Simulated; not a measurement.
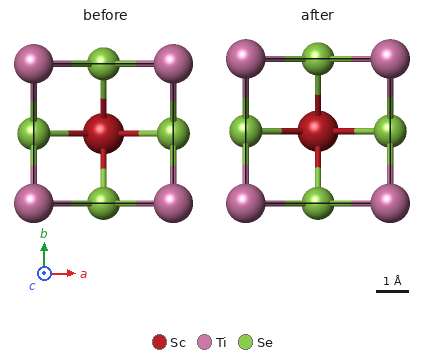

The structure of crystalline ScTiSe4 (a generated structure, set up in P4/mmm) (coarse preliminary run) before (left) and after (right) a relaxation, at one scale.

A ball-and-stick model of the cell of the calculation, seen along the c axis.

These are results of an electronic-structure code, DFT PBE, scalar-relativistic, plane waves, PAW, not measurements. (plane-wave cutoff 420 eV; k-point mesh 4 × 4 × 4; occupations gaussian; smearing width 0.1 eV; collinear spin; cell and atoms relaxed; force threshold 0.04 eV/Å; at most 70 steps)

Q: What changed between the two?

A: The largest moves relative to the cell, 0.064 Å, are those of Se atoms. Sc and Ti stay in place. Cell: a = b 4.489 → 4.647 Å (+3.5 %), c 6.354 → 6.211 Å (−2.3 %). Volume +4.8 %. Near-neighbour distances that change, for instance: Sc–Se 2.737 → 2.818 Å, Se–Ti 2.763 → 2.772 Å. Bond angles that change, for instance: Ti–Se–Ti 108.7° → 113.9°. The space group stays P4/mmm (No. 123). The energy falls by 36.1 meV per atom in 3 accepted moves (5 points after the start). The largest force component goes from 0.79 to 0.0089 eV/Å. Pressure: 4.29 GPa at the start and 0.07 GPa at the end. The line search rejected the trial step at point 1 of the run, counted from 0. The SCF was repeated once at an unchanged geometry on a basis and grid sized afresh for the cell, which shifted the energy by 0.1 meV per atom at most. The program noted that the starting moments weren't kept.

Timing: the PBE cell relaxation behind this (6 atoms in its input) took 4.5 min of wall time on one thread of Intel Xeon at 2.5 GHz (Skylake/Cascade Lake), with a peak memory of 0.59 GiB. The command was `dft run input.yaml --threads 1 --pin off --max-ram 2560MiB --backend cpu --events-out ev --progress --plain --runs-dir out`. The host was shared, so the time is rough. The program was a development build.
